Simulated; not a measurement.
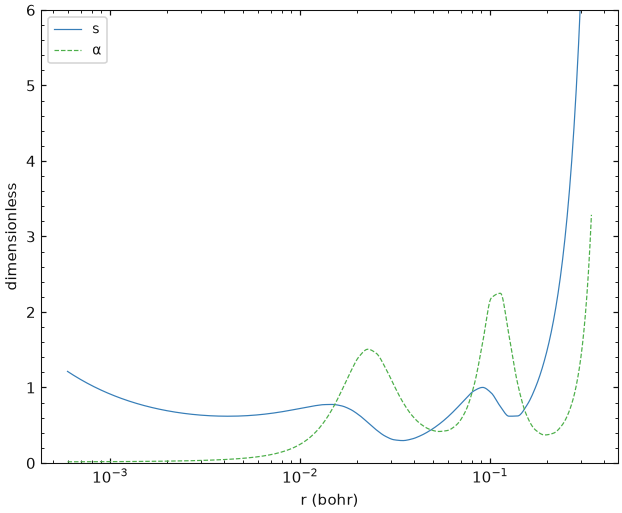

The Po⁷¹⁺ ion; electrons: [Ne] 3s2 3p1 (high spin). Computed with the in-house radial solver: scalar-relativistic Kohn-Sham, r2SCAN, spin-polarised, spherical densities, finite nucleus.

```
Z 84
configuration [Ne] 3s2 3p1 4s0 3d0
relativity scalar-relativistic
functional r2scan,r2scan
spin polarised
nucleus finite rms 5.5628 fm
c 137.035999084
```

Launched within a batch that task.json describes:
```bash
python run_ks.py task.json out
```

The plot shows the reduced density gradient s and the kinetic indicator α = (τ − τW)/τunif, the ingredients of GGAs and meta-GGAs.

Describe it and give its main numbers.

Answer. s starts near 1.21 at the inner end, has maxima between the shells at r = 0.015 bohr (0.78) and 0.091 bohr (1.00), and grows in the tail, to 11.2 at 0.34 bohr (off the top of the plot). α peaks at r = 0.023 bohr (1.5) and 0.11 bohr (2.2), where shells overlap, and is small where one s orbital dominates. In the tail α rises again, to 3.3 at the end, as it does where the highest occupied level has l > 0.

Time and hardware: the run behind this took 0.1 s of wall time on one thread of Intel Xeon Platinum 8375C. The host was shared with other jobs.
